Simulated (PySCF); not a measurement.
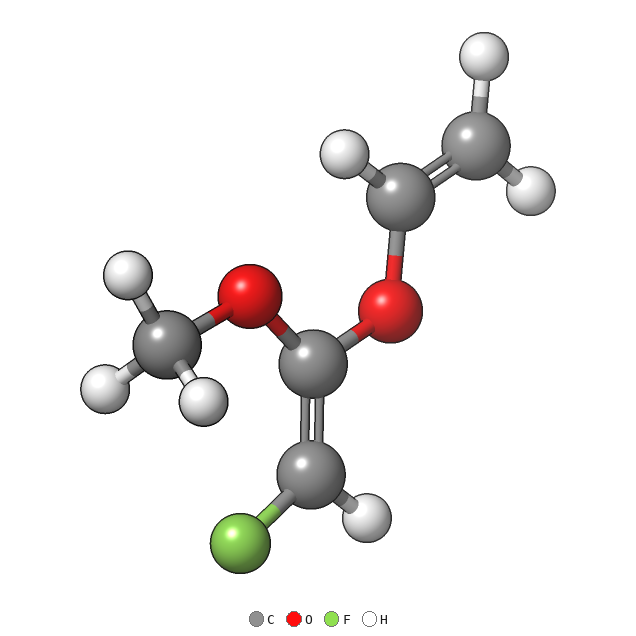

Computed geometry: GFN2-xTB optimisation. No frequency run is at hand to confirm it as a minimum. Properties computed with B3LYP/pcJ-1, gas phase (PySCF 2.14.0).

Computed properties:

The species is C5H7FO2 (`C=CO/C(=C/F)OC`).
- dipole moment: 1.68 D
- HOMO energy (Kohn–Sham orbital): −5.80 eV
- LUMO energy (Kohn–Sham orbital): 0.23 eV
- HOMO–LUMO gap: 6.03 eV

Cost: the B3LYP/pcJ-1 indirect spin-spin coupling run behind this (15 atoms in its input) took 75 s of wall time on one thread (processor not recorded).
